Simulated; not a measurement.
# STM images of Pb(110)-(1x2) missing row

Constant-current images of Pb(110)-(1x2) missing row, simulated with r²SCAN, 6 × 18 k-points in the plane, at a sample bias of −0.4 V and +0.4 V. Heights count from the topmost atom.

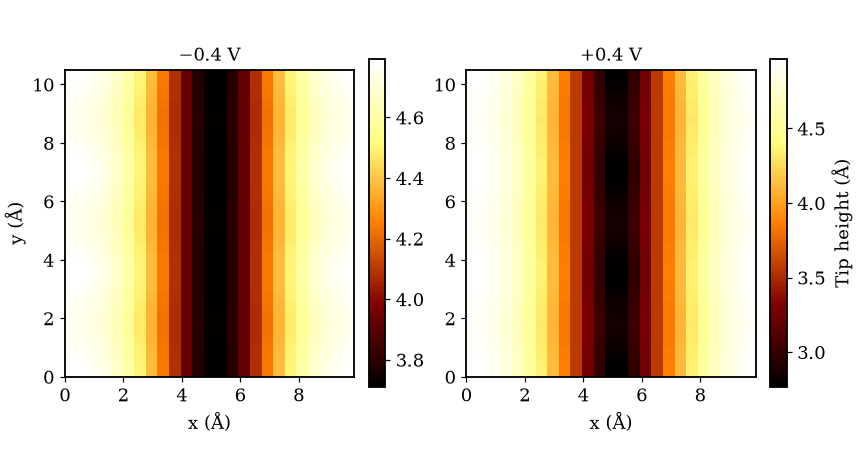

At −0.4 V, where electrons tunnel out of filled states of the sample, the tip stands highest along rows of Pb atoms, and its height varies by 1.08 Å. At +0.4 V, where electrons tunnel into empty states of the sample, the tip stands highest along rows of Pb atoms, and its height varies by 2.20 Å. Both polarities show the maximum at the same kind of site. The images rest on the density of states at the tip's centre (Tersoff–Hamann), without a real tip's shape or forces.

Run time: 66 s on 4 threads of AMD EPYC 9R45 (Zen 5), shared host (SCF and DOS, r2SCAN, Pb, 9 atoms, k-mesh 6×18×1, cutoff 500 eV).
